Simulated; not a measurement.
Molecular dynamics, with input and output: HfNH5O3 (part 1 of 2)

HfNH5O3, computed with RKS PBE0-D4/def2-SVP.

It belongs to a series of runs on one base structure; here: dynamics from the start.

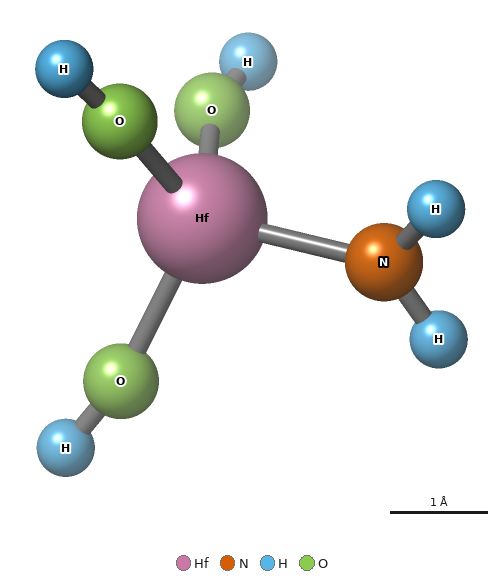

Fig. 1: The starting structure (ball-and-stick view, seen at a tilt). Sticks mark near contacts. Bond lengths as drawn: Hf–N 2.04 Å, Hf–O 1.94 Å, H–N 1.02 Å and H–O 0.95 Å.

Key numbers:

- outcome: finished
- mean temperature over the second half: 457 K
- trajectory: 150 steps, 37.5 fs
- ensemble: nve
- temperature in the input: 1000.0 K
- time step: 0.25 fs
- potential energy (last step): −9010.5963 eV
- mean-field energy (last step): −9010.4536 eV
- largest force (length of the vector) (last step): 3.316 eV/Å
- hardware: 2 threads of Arm Neoverse V1, 24 GiB of memory available, shared host
- wall time: 9.6 min (CPU time 18 min)
- peak memory: 0.25 GiB

Remarks:

So short a trajectory is not equilibrated.

Input file:
```yaml
crystal:
  periodic: [false, false, false]
  atoms:
    - { symbol: Hf, position_ang: [-0.104931, -0.155789, 0.111267] }
    - { symbol: "N", position_ang: [0.004661, 0.069848, 2.138902] }
    - { symbol: H, position_ang: [-0.68906, 0.517072, 2.733045] }
    - { symbol: H, position_ang: [0.761945, -0.264245, 2.729871] }
    - { symbol: O, position_ang: [1.721585, -0.243928, -0.522692] }
    - { symbol: H, position_ang: [2.521073, -0.362406, -1.029152] }
    - { symbol: O, position_ang: [-1.159033, 1.326172, -0.55266] }
    - { symbol: H, position_ang: [-1.681694, 1.92814, -1.076245] }
    - { symbol: O, position_ang: [-1.004497, -1.816944, -0.329583] }
    - { symbol: H, position_ang: [-1.462049, -2.646419, -0.215253] }
basis:
  gaussian: { orbitals: def2-SVP }
hamiltonian:
  xc: pbe0
  dispersion: d4
md:
  timestep: 0.25
  n_steps: 150
  ensemble: nve
  temperature: 1000.0
  initial_velocities: maxwell_boltzmann
  seed: 124400
```

Command:
```bash
dft run input.yaml --threads 2 --pin off --max-ram 3072MiB --backend cpu --events-out ev --progress --plain --runs-dir out
```

What the program printed:
```
Engine: dft, aarch64-unknown-linux-gnu
Functional definition: PBE0
  parameter a = 0.25
  parameter kappa = 0.804
  parameter beta = 0.06672455060314922
  exchange = (1 - a)*pbe_x(kappa = kappa, mu = beta*pi^2/3) + a*exact_x
  correlation = pbe_c(beta = beta)
1190 factors; integrals over basis functions are off by at most 2.7e-4 eV
mean field evaluation 1: about -8992.4253 eV, gradient 1.0e2 eV
mean field evaluation 2: about -8950.7106 eV, gradient 1.7e2 eV
mean field evaluation 4: about -9010.8567 eV, gradient 5.5e0 eV
mean field evaluation 8: about -9010.9666 eV, gradient 2.3e-1 eV
mean field evaluation 16: about -9010.9668 eV, gradient 2.9e-5 eV
mean field -9010.96678136 eV, -331.1469213624 hartree, gradient 2.9e-5 eV, S^2 0.000000; 0 other end points of the search recorded, 0 dependent functions left out
the calculation of the forces begins
reference -9010.96684353 eV, -331.1469236471 hartree; 24, 24 occupied and 89, 89 virtual orbitals, 1190 factors
md step     0: t =     0.00 fs  T =  1000.0 K  F+E_penalty+E_count = -9011.11236708 eV  E_kin = 1.034080 eV  conserved = -9010.07828709 eV  (28 SCF iters)
these checks for a lower state are left out or cut short: starts, cluster_reference, orbital_swaps, neighbouring_geometries, increment
1190 factors; integrals over basis functions are off by at most 2.8e-4 eV
mean field -9010.95455729 eV, -331.1464721360 hartree, gradient 1.2e-5 eV, S^2 0.000000; 0 other end points of the search recorded, 0 dependent functions left out
the calculation of the forces begins
reference -9010.95461944 eV, -331.1464744200 hartree; 24, 24 occupied and 89, 89 virtual orbitals, 1190 factors
md step     1: t =     0.25 fs  T =   988.3 K  F+E_penalty+E_count = -9011.10034659 eV  E_kin = 1.022032 eV  conserved = -9010.07831474 eV  (31 SCF iters)
[... from here on the SCF iterations and repeated set-up lines of each step are left out, up to the last step ...]
md step     2: t =     0.50 fs  T =   953.8 K  F+E_penalty+E_count = -9011.06436461 eV  E_kin = 0.986259 eV  conserved = -9010.07810524 eV  (31 SCF iters)
md step     3: t =     0.75 fs  T =   899.9 K  F+E_penalty+E_count = -9011.00825655 eV  E_kin = 0.930609 eV  conserved = -9010.07764804 eV  (31 SCF iters)
md step     4: t =     1.00 fs  T =   834.2 K  F+E_penalty+E_count = -9010.93964414 eV  E_kin = 0.862652 eV  conserved = -9010.07699230 eV  (31 SCF iters)
md step     5: t =     1.25 fs  T =   766.7 K  F+E_penalty+E_count = -9010.86910144 eV  E_kin = 0.792847 eV  conserved = -9010.07625464 eV  (31 SCF iters)
md step     6: t =     1.50 fs  T =   708.6 K  F+E_penalty+E_count = -9010.80831714 eV  E_kin = 0.732717 eV  conserved = -9010.07560012 eV  (31 SCF iters)
md step     7: t =     1.75 fs  T =   669.6 K  F+E_penalty+E_count = -9010.76756304 eV  E_kin = 0.692369 eV  conserved = -9010.07519389 eV  (31 SCF iters)
md step     8: t =     2.00 fs  T =   655.7 K  F+E_penalty+E_count = -9010.75319364 eV  E_kin = 0.678052 eV  conserved = -9010.07514146 eV  (31 SCF iters)
md step     9: t =     2.25 fs  T =   667.8 K  F+E_penalty+E_count = -9010.76605672 eV  E_kin = 0.690609 eV  conserved = -9010.07544744 eV  (31 SCF iters)
md step    10: t =     2.50 fs  T =   701.5 K  F+E_penalty+E_count = -9010.80141691 eV  E_kin = 0.725401 eV  conserved = -9010.07601611 eV  (31 SCF iters)
md step    11: t =     2.75 fs  T =   748.2 K  F+E_penalty+E_count = -9010.85038537 eV  E_kin = 0.773693 eV  conserved = -9010.07669247 eV  (31 SCF iters)
md step    12: t =     3.00 fs  T =   797.8 K  F+E_penalty+E_count = -9010.90226025 eV  E_kin = 0.824941 eV  conserved = -9010.07731941 eV  (31 SCF iters)
md step    13: t =     3.25 fs  T =   840.5 K  F+E_penalty+E_count = -9010.94693603 eV  E_kin = 0.869153 eV  conserved = -9010.07778290 eV  (31 SCF iters)
md step    14: t =     3.50 fs  T =   869.1 K  F+E_penalty+E_count = -9010.97670017 eV  E_kin = 0.898670 eV  conserved = -9010.07803012 eV  (31 SCF iters)
md step    15: t =     3.75 fs  T =   879.1 K  F+E_penalty+E_count = -9010.98712016 eV  E_kin = 0.909056 eV  conserved = -9010.07806369 eV  (32 SCF iters)
md step    16: t =     4.00 fs  T =   869.5 K  F+E_penalty+E_count = -9010.97708596 eV  E_kin = 0.899164 eV  conserved = -9010.07792225 eV  (32 SCF iters)
md step    17: t =     4.25 fs  T =   841.9 K  F+E_penalty+E_count = -9010.94827960 eV  E_kin = 0.870620 eV  conserved = -9010.07766002 eV  (32 SCF iters)
md step    18: t =     4.50 fs  T =   799.8 K  F+E_penalty+E_count = -9010.90437682 eV  E_kin = 0.827046 eV  conserved = -9010.07733081 eV  (29 SCF iters)
md step    19: t =     4.75 fs  T =   747.8 K  F+E_penalty+E_count = -9010.85022101 eV  E_kin = 0.773241 eV  conserved = -9010.07698042 eV  (32 SCF iters)
md step    20: t =     5.00 fs  T =   690.9 K  F+E_penalty+E_count = -9010.79110565 eV  E_kin = 0.714463 eV  conserved = -9010.07664278 eV  (32 SCF iters)
md step    21: t =     5.25 fs  T =   634.3 K  F+E_penalty+E_count = -9010.73222182 eV  E_kin = 0.655881 eV  conserved = -9010.07634106 eV  (32 SCF iters)
md step    22: t =     5.50 fs  T =   582.3 K  F+E_penalty+E_count = -9010.67826638 eV  E_kin = 0.602176 eV  conserved = -9010.07609001 eV  (32 SCF iters)
md step    23: t =     5.75 fs  T =   538.9 K  F+E_penalty+E_count = -9010.63318100 eV  E_kin = 0.557283 eV  conserved = -9010.07589848 eV  (32 SCF iters)
md step    24: t =     6.00 fs  T =   506.9 K  F+E_penalty+E_count = -9010.59998514 eV  E_kin = 0.524213 eV  conserved = -9010.07577239 eV  (32 SCF iters)
md step    25: t =     6.25 fs  T =   488.3 K  F+E_penalty+E_count = -9010.58066791 eV  E_kin = 0.504953 eV  conserved = -9010.07571540 eV  (33 SCF iters)
md step    26: t =     6.50 fs  T =   483.9 K  F+E_penalty+E_count = -9010.57611884 eV  E_kin = 0.500389 eV  conserved = -9010.07572981 eV  (32 SCF iters)
md step    27: t =     6.75 fs  T =   493.5 K  F+E_penalty+E_count = -9010.58608615 eV  E_kin = 0.510269 eV  conserved = -9010.07581679 eV  (32 SCF iters)
md step    28: t =     7.00 fs  T =   515.6 K  F+E_penalty+E_count = -9010.60916350 eV  E_kin = 0.533188 eV  conserved = -9010.07597535 eV  (32 SCF iters)
md step    29: t =     7.25 fs  T =   547.9 K  F+E_penalty+E_count = -9010.64281822 eV  E_kin = 0.566617 eV  conserved = -9010.07620096 eV  (32 SCF iters)
md step    30: t =     7.50 fs  T =   587.0 K  F+E_penalty+E_count = -9010.68348201 eV  E_kin = 0.606998 eV  conserved = -9010.07648364 eV  (33 SCF iters)
md step    31: t =     7.75 fs  T =   628.5 K  F+E_penalty+E_count = -9010.72673214 eV  E_kin = 0.649926 eV  conserved = -9010.07680603 eV  (33 SCF iters)
md step    32: t =     8.00 fs  T =   667.7 K  F+E_penalty+E_count = -9010.76759177 eV  E_kin = 0.690451 eV  conserved = -9010.07714075 eV  (33 SCF iters)
md step    33: t =     8.25 fs  T =   699.7 K  F+E_penalty+E_count = -9010.80097659 eV  E_kin = 0.723526 eV  conserved = -9010.07745095 eV  (33 SCF iters)
md step    34: t =     8.50 fs  T =   720.1 K  F+E_penalty+E_count = -9010.82228714 eV  E_kin = 0.744596 eV  conserved = -9010.07769141 eV  (33 SCF iters)
md step    35: t =     8.75 fs  T =   725.6 K  F+E_penalty+E_count = -9010.82811261 eV  E_kin = 0.750297 eV  conserved = -9010.07781548 eV  (32 SCF iters)
md step    36: t =     9.00 fs  T =   714.8 K  F+E_penalty+E_count = -9010.81694093 eV  E_kin = 0.739155 eV  conserved = -9010.07778563 eV  (29 SCF iters)
md step    37: t =     9.25 fs  T =   688.6 K  F+E_penalty+E_count = -9010.78970214 eV  E_kin = 0.712113 eV  conserved = -9010.07758874 eV  (31 SCF iters)
md step    38: t =     9.50 fs  T =   650.5 K  F+E_penalty+E_count = -9010.74992251 eV  E_kin = 0.672673 eV  conserved = -9010.07724916 eV  (31 SCF iters)
md step    39: t =     9.75 fs  T =   605.8 K  F+E_penalty+E_count = -9010.70330614 eV  E_kin = 0.626475 eV  conserved = -9010.07683091 eV  (31 SCF iters)
md step    40: t =    10.00 fs  T =   561.2 K  F+E_penalty+E_count = -9010.65672300 eV  E_kin = 0.580300 eV  conserved = -9010.07642327 eV  (32 SCF iters)
md step    41: t =    10.25 fs  T =   522.9 K  F+E_penalty+E_count = -9010.61682711 eV  E_kin = 0.540715 eV  conserved = -9010.07611229 eV  (32 SCF iters)
md step    42: t =    10.50 fs  T =   495.9 K  F+E_penalty+E_count = -9010.58872927 eV  E_kin = 0.512777 eV  conserved = -9010.07595183 eV  (32 SCF iters)
md step    43: t =    10.75 fs  T =   482.7 K  F+E_penalty+E_count = -9010.57514917 eV  E_kin = 0.499198 eV  conserved = -9010.07595092 eV  (32 SCF iters)
md step    44: t =    11.00 fs  T =   483.7 K  F+E_penalty+E_count = -9010.57623931 eV  E_kin = 0.500157 eV  conserved = -9010.07608278 eV  (32 SCF iters)
md step    45: t =    11.25 fs  T =   496.7 K  F+E_penalty+E_count = -9010.58996148 eV  E_kin = 0.513656 eV  conserved = -9010.07630522 eV  (32 SCF iters)
md step    46: t =    11.50 fs  T =   518.5 K  F+E_penalty+E_count = -9010.61272635 eV  E_kin = 0.536150 eV  conserved = -9010.07657670 eV  (32 SCF iters)
md step    47: t =    11.75 fs  T =   544.6 K  F+E_penalty+E_count = -9010.64005697 eV  E_kin = 0.563196 eV  conserved = -9010.07686082 eV  (32 SCF iters)
md step    48: t =    12.00 fs  T =   570.6 K  F+E_penalty+E_count = -9010.66719606 eV  E_kin = 0.590073 eV  conserved = -9010.07712316 eV  (32 SCF iters)
md step    49: t =    12.25 fs  T =   592.2 K  F+E_penalty+E_count = -9010.68967950 eV  E_kin = 0.612349 eV  conserved = -9010.07733048 eV  (32 SCF iters)
md step    50: t =    12.50 fs  T =   605.8 K  F+E_penalty+E_count = -9010.70387915 eV  E_kin = 0.626424 eV  conserved = -9010.07745535 eV  (32 SCF iters)
md step    51: t =    12.75 fs  T =   609.2 K  F+E_penalty+E_count = -9010.70744875 eV  E_kin = 0.629966 eV  conserved = -9010.07748235 eV  (33 SCF iters)
md step    52: t =    13.00 fs  T =   601.7 K  F+E_penalty+E_count = -9010.69957931 eV  E_kin = 0.622167 eV  conserved = -9010.07741200 eV  (33 SCF iters)
md step    53: t =    13.25 fs  T =   583.9 K  F+E_penalty+E_count = -9010.68100758 eV  E_kin = 0.603748 eV  conserved = -9010.07725990 eV  (33 SCF iters)
md step    54: t =    13.50 fs  T =   557.7 K  F+E_penalty+E_count = -9010.65379273 eV  E_kin = 0.576742 eV  conserved = -9010.07705111 eV  (33 SCF iters)
md step    55: t =    13.75 fs  T =   526.2 K  F+E_penalty+E_count = -9010.62093715 eV  E_kin = 0.544123 eV  conserved = -9010.07681430 eV  (29 SCF iters)
md step    56: t =    14.00 fs  T =   492.6 K  F+E_penalty+E_count = -9010.58594407 eV  E_kin = 0.509368 eV  conserved = -9010.07657648 eV  (32 SCF iters)
md step    57: t =    14.25 fs  T =   460.3 K  F+E_penalty+E_count = -9010.55239144 eV  E_kin = 0.476031 eV  conserved = -9010.07636012 eV  (32 SCF iters)
md step    58: t =    14.50 fs  T =   432.6 K  F+E_penalty+E_count = -9010.52356994 eV  E_kin = 0.447388 eV  conserved = -9010.07618227 eV  (33 SCF iters)
md step    59: t =    14.75 fs  T =   412.1 K  F+E_penalty+E_count = -9010.50220244 eV  E_kin = 0.426148 eV  conserved = -9010.07605494 eV  (33 SCF iters)
md step    60: t =    15.00 fs  T =   400.6 K  F+E_penalty+E_count = -9010.49024241 eV  E_kin = 0.414256 eV  conserved = -9010.07598605 eV  (33 SCF iters)
md step    61: t =    15.25 fs  T =   399.2 K  F+E_penalty+E_count = -9010.48873984 eV  E_kin = 0.412760 eV  conserved = -9010.07598023 eV  (33 SCF iters)
md step    62: t =    15.50 fs  T =   407.8 K  F+E_penalty+E_count = -9010.49776452 eV  E_kin = 0.421726 eV  conserved = -9010.07603890 eV  (33 SCF iters)
md step    63: t =    15.75 fs  T =   425.7 K  F+E_penalty+E_count = -9010.51638498 eV  E_kin = 0.440225 eV  conserved = -9010.07616023 eV  (33 SCF iters)
md step    64: t =    16.00 fs  T =   451.0 K  F+E_penalty+E_count = -9010.54270876 eV  E_kin = 0.466371 eV  conserved = -9010.07633734 eV  (33 SCF iters)
md step    65: t =    16.25 fs  T =   481.1 K  F+E_penalty+E_count = -9010.57400330 eV  E_kin = 0.497446 eV  conserved = -9010.07655726 eV  (33 SCF iters)
md step    66: t =    16.50 fs  T =   512.6 K  F+E_penalty+E_count = -9010.60691715 eV  E_kin = 0.530118 eV  conserved = -9010.07679892 eV  (33 SCF iters)
md step    67: t =    16.75 fs  T =   542.3 K  F+E_penalty+E_count = -9010.63782280 eV  E_kin = 0.560789 eV  conserved = -9010.07703340 eV  (33 SCF iters)
md step    68: t =    17.00 fs  T =   566.7 K  F+E_penalty+E_count = -9010.66328061 eV  E_kin = 0.586056 eV  conserved = -9010.07722479 eV  (33 SCF iters)
md step    69: t =    17.25 fs  T =   583.4 K  F+E_penalty+E_count = -9010.68059392 eV  E_kin = 0.603258 eV  conserved = -9010.07733625 eV  (33 SCF iters)
md step    70: t =    17.50 fs  T =   590.9 K  F+E_penalty+E_count = -9010.68836607 eV  E_kin = 0.611027 eV  conserved = -9010.07733938 eV  (33 SCF iters)
md step    71: t =    17.75 fs  T =   589.6 K  F+E_penalty+E_count = -9010.68691086 eV  E_kin = 0.609684 eV  conserved = -9010.07722678 eV  (33 SCF iters)
md step    72: t =    18.00 fs  T =   581.5 K  F+E_penalty+E_count = -9010.67833029 eV  E_kin = 0.601307 eV  conserved = -9010.07702280 eV  (33 SCF iters)
md step    73: t =    18.25 fs  T =   569.9 K  F+E_penalty+E_count = -9010.66610872 eV  E_kin = 0.589324 eV  conserved = -9010.07678464 eV  (29 SCF iters)
md step    74: t =    18.50 fs  T =   558.6 K  F+E_penalty+E_count = -9010.65422168 eV  E_kin = 0.577634 eV  conserved = -9010.07658743 eV  (33 SCF iters)
md step    75: t =    18.75 fs  T =   550.7 K  F+E_penalty+E_count = -9010.64599145 eV  E_kin = 0.569496 eV  conserved = -9010.07649495 eV  (32 SCF iters)
md step    76: t =    19.00 fs  T =   547.9 K  F+E_penalty+E_count = -9010.64312429 eV  E_kin = 0.566595 eV  conserved = -9010.07652919 eV  (32 SCF iters)
md step    77: t =    19.25 fs  T =   550.0 K  F+E_penalty+E_count = -9010.64537000 eV  E_kin = 0.568712 eV  conserved = -9010.07665801 eV  (32 SCF iters)
md step    78: t =    19.50 fs  T =   555.2 K  F+E_penalty+E_count = -9010.65097934 eV  E_kin = 0.574168 eV  conserved = -9010.07681125 eV  (32 SCF iters)
md step    79: t =    19.75 fs  T =   561.7 K  F+E_penalty+E_count = -9010.65772353 eV  E_kin = 0.580806 eV  conserved = -9010.07691763 eV  (31 SCF iters)
md step    80: t =    20.00 fs  T =   567.7 K  F+E_penalty+E_count = -9010.66394289 eV  E_kin = 0.587003 eV  conserved = -9010.07694027 eV  (32 SCF iters)
md step    81: t =    20.25 fs  T =   572.7 K  F+E_penalty+E_count = -9010.66910743 eV  E_kin = 0.592217 eV  conserved = -9010.07689058 eV  (32 SCF iters)
md step    82: t =    20.50 fs  T =   577.2 K  F+E_penalty+E_count = -9010.67368052 eV  E_kin = 0.596865 eV  conserved = -9010.07681504 eV  (32 SCF iters)
md step    83: t =    20.75 fs  T =   581.9 K  F+E_penalty+E_count = -9010.67846819 eV  E_kin = 0.601702 eV  conserved = -9010.07676623 eV  (32 SCF iters)
md step    84: t =    21.00 fs  T =   587.1 K  F+E_penalty+E_count = -9010.68387287 eV  E_kin = 0.607098 eV  conserved = -9010.07677440 eV  (32 SCF iters)
md step    85: t =    21.25 fs  T =   592.4 K  F+E_penalty+E_count = -9010.68945430 eV  E_kin = 0.612617 eV  conserved = -9010.07683685 eV  (32 SCF iters)
md step    86: t =    21.50 fs  T =   596.7 K  F+E_penalty+E_count = -9010.69396900 eV  E_kin = 0.617045 eV  conserved = -9010.07692427 eV  (32 SCF iters)
md step    87: t =    21.75 fs  T =   598.4 K  F+E_penalty+E_count = -9010.69580096 eV  E_kin = 0.618803 eV  conserved = -9010.07699845 eV  (32 SCF iters)
md step    88: t =    22.00 fs  T =   596.2 K  F+E_penalty+E_count = -9010.69353396 eV  E_kin = 0.616505 eV  conserved = -9010.07702871 eV  (33 SCF iters)
md step    89: t =    22.25 fs  T =   589.3 K  F+E_penalty+E_count = -9010.68641857 eV  E_kin = 0.609417 eV  conserved = -9010.07700149 eV  (33 SCF iters)
md step    90: t =    22.50 fs  T =   578.0 K  F+E_penalty+E_count = -9010.67458968 eV  E_kin = 0.597669 eV  conserved = -9010.07692082 eV  (32 SCF iters)
md step    91: t =    22.75 fs  T =   563.0 K  F+E_penalty+E_count = -9010.65902079 eV  E_kin = 0.582218 eV  conserved = -9010.07680312 eV  (33 SCF iters)
md step    92: t =    23.00 fs  T =   546.0 K  F+E_penalty+E_count = -9010.64128676 eV  E_kin = 0.564617 eV  conserved = -9010.07667014 eV  (29 SCF iters)
md step    93: t =    23.25 fs  T =   528.7 K  F+E_penalty+E_count = -9010.62323641 eV  E_kin = 0.546693 eV  conserved = -9010.07654365 eV  (33 SCF iters)
md step    94: t =    23.50 fs  T =   512.7 K  F+E_penalty+E_count = -9010.60666030 eV  E_kin = 0.530219 eV  conserved = -9010.07644169 eV  (33 SCF iters)
md step    95: t =    23.75 fs  T =   499.6 K  F+E_penalty+E_count = -9010.59301020 eV  E_kin = 0.516633 eV  conserved = -9010.07637723 eV  (33 SCF iters)
md step    96: t =    24.00 fs  T =   490.1 K  F+E_penalty+E_count = -9010.58319528 eV  E_kin = 0.506837 eV  conserved = -9010.07635796 eV  (33 SCF iters)
md step    97: t =    24.25 fs  T =   484.6 K  F+E_penalty+E_count = -9010.57746181 eV  E_kin = 0.501075 eV  conserved = -9010.07638637 eV  (33 SCF iters)
md step    98: t =    24.50 fs  T =   482.5 K  F+E_penalty+E_count = -9010.57535553 eV  E_kin = 0.498896 eV  conserved = -9010.07645980 eV  (33 SCF iters)
md step    99: t =    24.75 fs  T =   482.7 K  F+E_penalty+E_count = -9010.57576753 eV  E_kin = 0.499197 eV  conserved = -9010.07657038 eV  (33 SCF iters)
md step   100: t =    25.00 fs  T =   483.9 K  F+E_penalty+E_count = -9010.57706869 eV  E_kin = 0.500365 eV  conserved = -9010.07670368 eV  (33 SCF iters)
md step   101: t =    25.25 fs  T =   484.0 K  F+E_penalty+E_count = -9010.57734359 eV  E_kin = 0.500505 eV  conserved = -9010.07683815 eV  (33 SCF iters)
md step   102: t =    25.50 fs  T =   481.4 K  F+E_penalty+E_count = -9010.57472925 eV  E_kin = 0.497783 eV  conserved = -9010.07694613 eV  (33 SCF iters)
md step   103: t =    25.75 fs  T =   474.7 K  F+E_penalty+E_count = -9010.56784352 eV  E_kin = 0.490847 eV  conserved = -9010.07699668 eV  (33 SCF iters)
md step   104: t =    26.00 fs  T =   463.5 K  F+E_penalty+E_count = -9010.55624953 eV  E_kin = 0.479287 eV  conserved = -9010.07696252 eV  (33 SCF iters)
md step   105: t =    26.25 fs  T =   448.7 K  F+E_penalty+E_count = -9010.54084469 eV  E_kin = 0.464013 eV  conserved = -9010.07683155 eV  (33 SCF iters)
md step   106: t =    26.50 fs  T =   432.6 K  F+E_penalty+E_count = -9010.52400551 eV  E_kin = 0.447387 eV  conserved = -9010.07661896 eV  (32 SCF iters)
md step   107: t =    26.75 fs  T =   418.7 K  F+E_penalty+E_count = -9010.50931178 eV  E_kin = 0.432938 eV  conserved = -9010.07637404 eV  (32 SCF iters)
md step   108: t =    27.00 fs  T =   410.6 K  F+E_penalty+E_count = -9010.50075897 eV  E_kin = 0.424584 eV  conserved = -9010.07617458 eV  (32 SCF iters)
md step   109: t =    27.25 fs  T =   411.4 K  F+E_penalty+E_count = -9010.50156435 eV  E_kin = 0.425461 eV  conserved = -9010.07610359 eV  (32 SCF iters)
md step   110: t =    27.50 fs  T =   422.3 K  F+E_penalty+E_count = -9010.51292241 eV  E_kin = 0.436708 eV  conserved = -9010.07621453 eV  (30 SCF iters)
md step   111: t =    27.75 fs  T =   441.7 K  F+E_penalty+E_count = -9010.53321743 eV  E_kin = 0.456714 eV  conserved = -9010.07650298 eV  (32 SCF iters)
```
